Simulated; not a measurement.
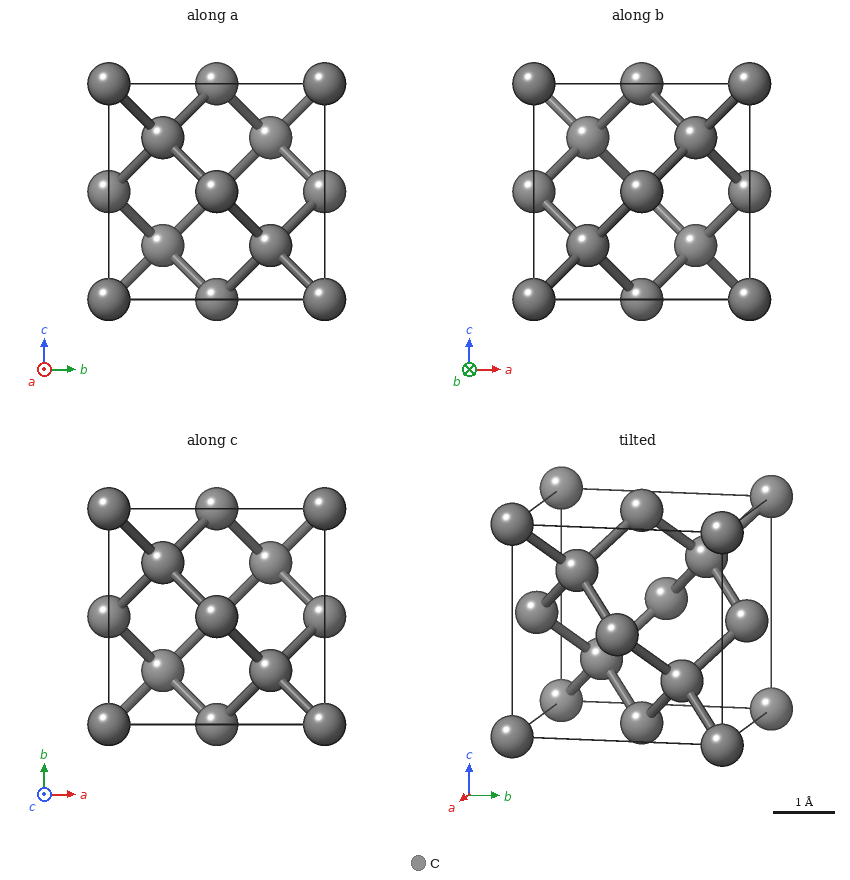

A ball-and-stick rendering, viewed along the a axis, along the b axis, along the c axis and slightly off an axis. The frame is the conventional unit cell; atoms at its boundary are shown with their periodic copies.

Lattice parameters: a = 3.538 Å, b = 3.538 Å, c = 3.538 Å, α = 90.00°, β = 90.00°, γ = 90.00°. Put a along x and b in the xy plane.

Convert the drawing into a POSCAR file.

Answer.
```
C
1.0
     3.538    0.000    0.000
     0.000    3.538    0.000
     0.000    0.000    3.538
C
8
Direct
  0.2500 0.2500 0.2500
  0.5000 0.0000 0.5000
  0.2500 0.7500 0.7500
  0.5000 0.5000 0.0000
  0.7500 0.2500 0.7500
  0.0000 0.0000 0.0000
  0.7500 0.7500 0.2500
  0.0000 0.5000 0.5000
```

Origin of the cell: a structure type filled with this element by a generator (whether the element takes this form wasn't checked). The cell was then strained or its atoms displaced on purpose. The program was used for an electronic-structure calculation on it.

At this level of theory the cell isn't at rest (compressed, at 9 GPa), so its distances can differ from those at equilibrium, the more so the softer the solid.

The r2SCAN single point behind this (2 atoms in its input) took 1.5 s of wall time on 2 threads (processor not recorded). The program was a development build.
